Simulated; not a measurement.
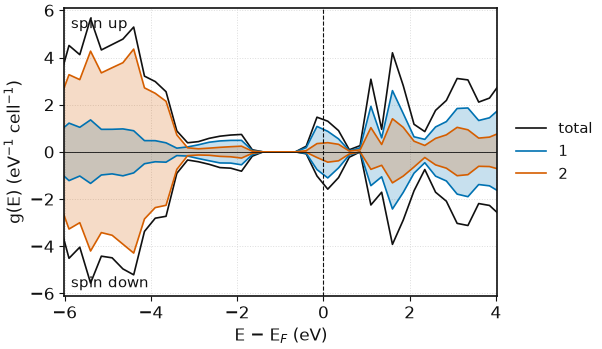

Density of states. Energies are counted from the Fermi level. The partial curves are projected on Löwdin-orthogonalised atomic shells. Spin-down states are drawn negative.

Calculation on Ga8N7 (defect cell), 15 atoms in the cell.

Computed with an electronic-structure code: DFT with r2SCAN, PAW plane waves, spin-polarised, 5×5×5 k mesh, 500 eV cutoff, Gaussian smearing of 0.021 eV.

The numbered curves are projections. Which is which? The candidates: Ga, N.

Answer. 1 is Ga; 2 is N.

What is the density of states at the Fermi level?

Answer. It is a metal. The density of states at the Fermi level is about 2.7 per eV and cell (mean within 0.25 eV), or 0.18 per atom.

The atoms aren't at rest in this cell (largest force 2.3 eV/Å), so the relaxed material can differ.

The run behind this (15 atoms in its input) took 3.2 min of wall time on 2 threads (processor not recorded). The program was a development build.
